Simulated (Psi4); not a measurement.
## Geometry relaxation of SiO2 (part 1 of 3)

- system: SiO2, SMILES O=[Si]=O
- method: r2SCAN-3c/def2-mTZVPP, RKS (Psi4 1.11)

The geometry comes from this level: UFF from SMILES.

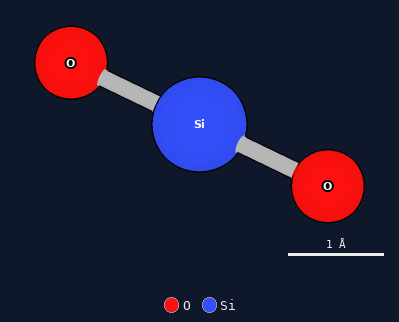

Figure 1. The starting structure (ball-and-stick view, seen at an oblique angle). Bond lengths as drawn: O–Si 1.57 Å.

**The input (o2si.py)**
```python
import psi4
from rdkit import Chem
from rdkit.Chem import AllChem

psi4.set_memory(1600000000)
psi4.set_num_threads(1)
psi4.core.set_output_file('output.dat', False)

rd = Chem.AddHs(Chem.MolFromSmiles('O=[Si]=O'))
AllChem.EmbedMolecule(rd, randomSeed=247)
AllChem.UFFOptimizeMolecule(rd, maxIters=2000)
atoms = '\n'.join(Chem.MolToXYZBlock(rd).splitlines()[2:])
molecule = psi4.geometry('0 1\n' + atoms + '\nsymmetry c1')

psi4.set_options(dict(geom_maxiter=60))

result, w = psi4.optimize('r2scan-3c', molecule=molecule, return_wfn=True)
print(f'total energy {result:.8f} hartree = {result * 27.211386:.5f} eV')
print(molecule.to_string(dtype='xyz', units='Angstrom'))
```

Run on 1 thread of AMD EPYC (Zen 5), 32 GiB of memory available, shared host.

Run as:
```bash
python o2si.py
```

**What the program printed**
```
gradient() will perform analytic gradient computation.

   => Loading Basis Set <=

    Name: DEF2-MTZVPP
    Role: ORBITAL
    Keyword: BASIS

   => R2SCAN3C: Empirical Dispersion <=

        a1 =       0.420000
        a2 =       5.650000
       alp =      16.000000
        s6 =       1.000000
        s8 =       0.000000
        s9 =       2.000000
        ga =       2.000000
        gc =       1.000000
        wf =       6.000000

         ---------------------------------------------------------
                                   SCF
                              RKS Reference
                        1 Threads,   1525 MiB Core
         ---------------------------------------------------------

  ==> Geometry <==

    Molecular point group: c1
    Full point group: C_inf_v

    Geometry (in Angstrom), charge = 0, multiplicity = 1:

       Center              X                  Y                   Z               Mass
    ------------   -----------------  -----------------  -----------------  -----------------
         O           -0.000001066918     0.000000000000    -1.571099735216    15.994914619570
         SI          -0.000001066918     0.000000000000     0.000000001033    27.976926534650
         O            0.000002933080     0.000000000000     1.571099733410    15.994914619570

  Running in c1 symmetry.

  Rotational constants: A = ************  B =      0.21349  C =      0.21349 [cm^-1]
  Rotational constants: A = ************  B =   6400.26222  C =   6400.26222 [MHz]
  Nuclear repulsion =   86.225821933934554

  Charge       = 0
  Multiplicity = 1
  Electrons    = 30
  Nalpha       = 15
  Nbeta        = 15

  ==> Algorithm <==

  SCF Algorithm Type is DF.
  DIIS enabled.
  MOM disabled.
  Fractional occupation disabled.
  Guess Type is SAD.
  Energy threshold   = 1.00e-08
  Density threshold  = 1.00e-08
  Integral threshold = 1.00e-12

  ==> Primary Basis <==

  Basis Set: DEF2-MTZVPP
    Blend: DEF2-MTZVPP
    Number of shells: 31
    Number of basis functions: 75
    Number of Cartesian functions: 81
    Spherical Harmonics?: true
    Max angular momentum: 2

  ==> DFT Potential <==

   => LibXC <=

    Version 7.1.2

   => Composite Functional: R2SCAN3C <=

    Deriv               =              1
    GGA                 =           TRUE
    Meta                =           TRUE

    Exchange Hybrid     =          FALSE
    MP2 Hybrid          =          FALSE

   => Exchange Functionals <=

    1.0000   XC_MGGA_X_R2SCAN

   => Correlation Functionals <=

    1.0000   XC_MGGA_C_R2SCAN

   => LibXC Density Thresholds  <==

    XC_MGGA_C_R2SCAN:  1.00E-15
    XC_MGGA_X_R2SCAN:  1.00E-11

   => Molecular Quadrature <=

    Radial Scheme          =       TREUTLER
    Pruning Scheme         =           NONE
    Nuclear Scheme         =       TREUTLER

    Blocking Scheme        =         OCTREE
    BS radius alpha        =              1
    Pruning alpha          =              1
    Radial Points          =             75
    Spherical Points       =            302
    Total Points           =          65340
    Total Blocks           =            574
    Max Points             =            254
    Max Functions          =             73
    Weights Tolerance      =       1.00E-15

   => Loading Basis Set <=

    Name: (DEF2-MTZVPP AUX)
    Role: JKFIT
    Keyword: DF_BASIS_SCF

  ==> Integral Setup <==

  DFHelper Memory: AOs need 0.013 GiB; user supplied 0.821 GiB.
  SCF_SUBTYPE=INCORE selected. In-core MEM_DF algorithm will be used.
  Using in-core AOs.

  ==> MemDFJK: Density-Fitted J/K Matrices <==

    J tasked:                   Yes
    K tasked:                    No
    wK tasked:                   No
    Memory [MiB]:               841
    Algorithm:                 Core
    Schwarz Cutoff:           1E-12
    Mask sparsity (%):       1.7067
    Fitting Condition:        1E-10

   => Auxiliary Basis Set <=

  Basis Set: (DEF2-MTZVPP AUX)
    Blend: DEF2-UNIVERSAL-JKFIT
    Number of shells: 88
    Number of basis functions: 282
    Number of Cartesian functions: 341
    Spherical Harmonics?: true
    Max angular momentum: 4

  Cached 100.0% of DFT collocation blocks in 0.296 [GiB].

  Minimum eigenvalue in the overlap matrix is 8.6086545838E-04.
  Reciprocal condition number of the overlap matrix is 1.9755126402E-04.
    Using symmetric orthogonalization.

  ==> Pre-Iterations <==

  SCF Guess: Superposition of Atomic Densities via on-the-fly atomic UHF (no occupation information).

   -------------------------
    Irrep   Nso     Nmo
   -------------------------
     A         75      75
   -------------------------
    Total      75      75
   -------------------------

  ==> Iterations <==

                           Total Energy        Delta E     RMS |[F,P]|

   @DF-RKS iter SAD:  -439.23713508243418   -4.39237e+02   0.00000e+00
   @DF-RKS iter   1:  -439.41981747455861   -1.82682e-01   1.49868e-02 ADIIS/DIIS
   @DF-RKS iter   2:  -436.53165767659988    2.88816e+00   3.42406e-02 ADIIS/DIIS
   @DF-RKS iter   3:  -439.89620190493918   -3.36454e+00   2.75239e-03 ADIIS/DIIS
   @DF-RKS iter   4:  -439.90678940604664   -1.05875e-02   1.13027e-03 ADIIS/DIIS
   @DF-RKS iter   5:  -439.90946285736493   -2.67345e-03   4.57279e-04 ADIIS/DIIS
   @DF-RKS iter   6:  -439.90993154595554   -4.68689e-04   9.60946e-05 DIIS
   @DF-RKS iter   7:  -439.90995182099101   -2.02750e-05   6.51637e-06 DIIS
   @DF-RKS iter   8:  -439.90995190142650   -8.04355e-08   5.57593e-07 DIIS
   @DF-RKS iter   9:  -439.90995190188545   -4.58954e-10   2.63297e-07 DIIS
   @DF-RKS iter  10:  -439.90995190196668   -8.12292e-11   1.91303e-07 DIIS
   @DF-RKS iter  11:  -439.90995190205439   -8.77094e-11   4.01814e-09 DIIS
  Energy and wave function converged.

  ==> Post-Iterations <==

   Electrons on quadrature grid:
      Ntotal   =   30.0000055073 ; deviation = 5.507e-06

    Orbital Energies [Eh]
    ---------------------

    Doubly Occupied:

       1A    -65.947587     2A    -18.993321     3A    -18.993319
       4A     -5.305830     5A     -3.651041     6A     -3.651041
       7A     -3.641232     8A     -0.951718     9A     -0.931887
      10A     -0.447298    11A     -0.373909    12A     -0.350479
      13A     -0.350479    14A     -0.315587    15A     -0.315587

    Virtual:

      16A     -0.166689    17A     -0.065421    18A     -0.065421
      19A      0.119704    20A      0.167020    21A      0.183302
      22A      0.183302    23A      0.207805    24A      0.207810
      25A      0.383393    26A      0.383393    27A      0.433959
      28A      0.457138    29A      0.481124    30A      0.481124
      31A      0.486877    32A      0.492489    33A      0.492490
      34A      0.552484    35A      0.552484    36A      0.599147
      37A      0.641561    38A      0.641562    39A      0.694040
      40A      0.831748    41A      0.831748    42A      0.831833
      43A      0.935652    44A      0.935652    45A      1.107879
      46A      1.110737    47A      1.248845    48A      1.248852
      49A      1.295826    50A      1.295826    51A      1.472707
      52A      1.563069    53A      1.563069    54A      1.598006
      55A      2.581893    56A      2.581893    57A      2.666748
      58A      2.666748    59A      2.687167    60A      2.707931
      61A      2.846765    62A      2.846808    63A      2.863155
      64A      2.863197    65A      2.863780    66A      2.863780
      67A      2.908063    68A      2.908063    69A      3.002325
      70A      3.193249    71A      3.354931    72A      3.933413
      73A     10.784943    74A     43.379119    75A     43.505530

    Final Occupation by Irrep:
              A
    DOCC [    15 ]
    NA   [    15 ]
    NB   [    15 ]

  @DF-RKS Final Energy:  -439.90995190205439

   => Energetics <=

    Nuclear Repulsion Energy =             86.2258219339345544
    One-Electron Energy =                -779.5143594835826661
    Two-Electron Energy =                 291.3053955545105964
    DFT Exchange-Correlation Energy =     -37.9281666607478272
    Empirical Dispersion Energy =           0.0013567538309591
    VV10 Nonlocal Energy =                  0.0000000000000000
    Total Energy =                       -439.9099519020543880

Computation Completed

Properties will be evaluated at   0.000000,   0.000000,   0.000000 [a0]

Properties computed using the SCF density matrix

 Multipole Moments:

 ------------------------------------------------------------------------------------
     Multipole            Electronic (a.u.)      Nuclear  (a.u.)        Total (a.u.)
 ------------------------------------------------------------------------------------

 L = 1.  Multiply by 2.5417464519 to convert [e a0] to [Debye]
 Dipole X            :         -0.0000036           -0.0000000           -0.0000037
 Dipole Y            :          0.0000000            0.0000000            0.0000000
 Dipole Z            :          0.0000000            0.0000000            0.0000000
 Magnitude           :                                                    0.0000037

 ------------------------------------------------------------------------------------

	total time  =          5 seconds =       0.08 minutes

         ------------------------------------------------------------
                                   SCF GRAD
         ------------------------------------------------------------

  ==> Geometry <==

    Molecular point group: c1
    Full point group: C_inf_v

    Geometry (in Angstrom), charge = 0, multiplicity = 1:

       Center              X                  Y                   Z               Mass
    ------------   -----------------  -----------------  -----------------  -----------------
         O           -0.000001066918     0.000000000000    -1.571099735216    15.994914619570
         SI          -0.000001066918     0.000000000000     0.000000001033    27.976926534650
         O            0.000002933080     0.000000000000     1.571099733410    15.994914619570

  Nuclear repulsion =   86.225821933934554

  ==> Basis Set <==

  Basis Set: DEF2-MTZVPP
    Blend: DEF2-MTZVPP
    Number of shells: 31
    Number of basis functions: 75
    Number of Cartesian functions: 81
    Spherical Harmonics?: true
    Max angular momentum: 2

  ==> DFJKGrad: Density-Fitted SCF Gradients <==

    Gradient:                    1
    J tasked:                  Yes
    K tasked:                   No
    wK tasked:                  No
    Integrals threads:           1
    Memory [MiB]:             1144
    Schwarz Cutoff:          1E-12
    Fitting Condition:       1E-10

   => Auxiliary Basis Set <=

  Basis Set: (DEF2-MTZVPP AUX)
    Blend: DEF2-UNIVERSAL-JKFIT
    Number of shells: 88
    Number of basis functions: 282
    Number of Cartesian functions: 341
    Spherical Harmonics?: true
    Max angular momentum: 4

   => Molecular Quadrature <=

    Radial Scheme          =       TREUTLER
    Pruning Scheme         =           NONE
    Nuclear Scheme         =       TREUTLER

    Blocking Scheme        =         OCTREE
    BS radius alpha        =              1
    Pruning alpha          =              1
    Radial Points          =             75
    Spherical Points       =            302
    Total Points           =          65340
    Total Blocks           =            574
    Max Points             =            254
    Max Functions          =             73
    Weights Tolerance      =       1.00E-15

  -Total Gradient:
     Atom            X                  Y                   Z
    ------   -----------------  -----------------  -----------------
       1        0.000000070974     0.000000000000    -0.051526307928
       2       -0.000000273977    -0.000000000000     0.000000012220
       3        0.000000202159     0.000000000000     0.051526295746

	total time  =          0 seconds =       0.00 minutes

    			-----------------------------------------

    			 OPTKING 3.0: for geometry optimizations

    			        with contributions from

    			-----------------------------------------

	                            ===> Fragment 1 <==

	 Z (Atomic Numbers)          Masses                          Geom
	       8.000000            15.994915         -0.00000202  0.00000000 -2.96894822
	      14.000000            27.976927         -0.00000202  0.00000000  0.00000000
	       8.000000            15.994915          0.00000554  0.00000000  2.96894821

	 - Coordinate -           - BOHR/RAD -       - ANG/DEG -
	 R(1,2)           =         2.968948           1.571100
	 R(2,3)           =         2.968948           1.571100
	 L(1,2,3)         =         3.141590         179.999854
	 l(1,2,3)         =         3.141593         180.000000

	        --- Internal Coordinate Step in ANG or DEG, aJ/ANG or AJ/DEG ---
	-------------------------------------------------------------------------------
	           Coordinate      Previous         Force          Change          New
	           ----------      --------        ------          ------        ------
	               R(1,2)       1.57110       -0.42451       -0.04689       1.52421
	               R(2,3)       1.57110       -0.42451       -0.04689       1.52421
	             L(1,2,3)     179.99985        0.00000        0.00005     179.99990
	             l(1,2,3)     180.00000       -0.00000       -0.00000     180.00000
	-------------------------------------------------------------------------------

	                                 ==> Convergence Check <==

	Measures of convergence in internal coordinates in au.

	Criteria marked as inactive (o), active & met (*), and active & unmet ( ).

	----------------------------------------------------------------------------------------------~
	   Step    Total Energy     Delta E     Max Force     RMS Force      Max Disp      RMS Disp   ~
	----------------------------------------------------------------------------------------------~
	  Convergence Criteria     1.00e-06 *    3.00e-04 *             o    1.20e-03 *             o~
	----------------------------------------------------------------------------------------------~
	     1    -439.90995190   -4.40e+02      5.15e-02      3.64e-02 o    8.86e-02      6.27e-02 o  ~
	----------------------------------------------------------------------------------------------

Next Geometry in Ang
	Fragment 1 (Ang)

	    O  -0.0000012345  -0.0000000000  -1.5242112172
	   Si  -0.0000006123   0.0000000000  -0.0000000029
	    O   0.0000026461  -0.0000000000   1.5242112194

    Structure for next step:
    Molecular point group: c1
    Full point group: C_inf_v

    Geometry (in Angstrom), charge = 0, multiplicity = 1:

    O           -0.000000703170     0.000000000000    -1.524211216434
    SI          -0.000000703170     0.000000000000    -0.000000002117
    O            0.000001933094    -0.000000000001     1.524211220138

gradient() will perform analytic gradient computation.

  ==> Geometry <==

    Molecular point group: c1
    Full point group: C_inf_v

    Geometry (in Angstrom), charge = 0, multiplicity = 1:
```

The Psi4 run behind this (3 atoms in its input) took 14 s of wall time on one thread of AMD EPYC 9R45 (Zen 5). The machine was shared, so the time is rough.
